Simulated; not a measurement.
# Layer-resolved density of states of Na(111)

The density of states of Na(111), projected onto the atoms of each layer (LDA, 12 × 12 k-points in the plane). Symbols along the top name the layers, the dashed line is the Fermi level. The brightest or darkest 1 % of values share one colour.

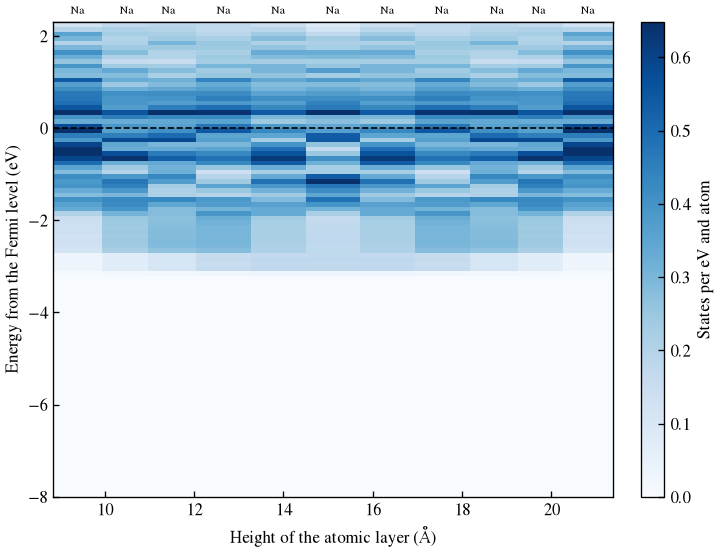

Within 1 eV of the Fermi level the lowest layer holds 0.50 states per eV and atom, the topmost 0.50 and the middle one 0.36. Of the filled states down to −8 eV, those at the surface spread less (root-mean-square width 0.72 eV) than those in the middle (0.82 eV), as atoms with fewer neighbours have narrower bands. Only some of the empty bands were computed, so the map stops below the last of them and may lack states near its top.

The run (SCF, bands and DOS, LDA, Na, 11 atoms, k-mesh 12×12×1, cutoff 420 eV) took 2.6 min on 4 threads of AMD EPYC 7R43 (Zen 3), shared host.
